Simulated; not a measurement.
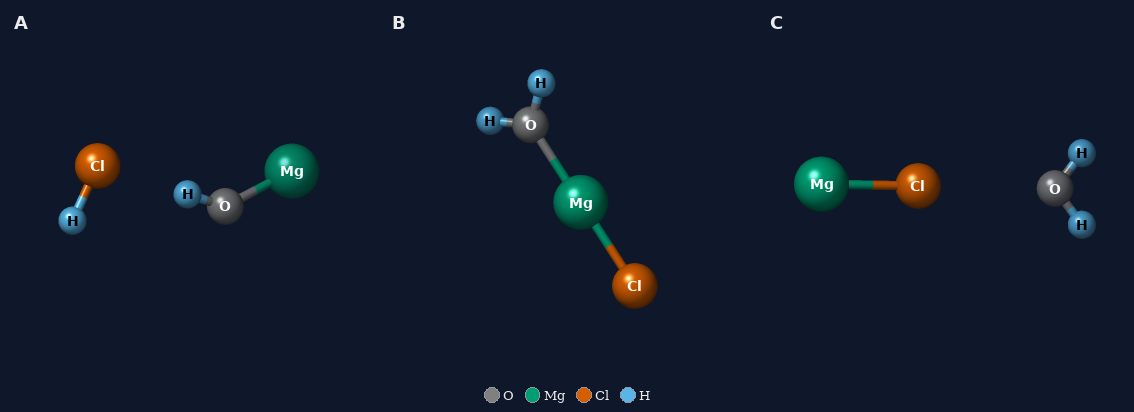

3 stationary structures of one formula. The species has charge +1 and is a spin singlet. Geometries: PBE0-D4/def2-TZVP. Electronic energies: RHF-CCSD(T) (frozen core)/def2-TZVPP, without zero-point energy. No frequency run is at hand to confirm each as a minimum.

**Which structure is the most stable?**

B is lowest; C lies 48.9 kcal/mol above it, A lies 61.5 kcal/mol above it.

Cost: 3 timed runs behind this (CCSD(T)/def2-TZVPP; inputs of 5 atoms) took 14 to 15 s of wall time each, on 2 threads of Arm Neoverse V2. The hosts were shared, and the program was a development build.
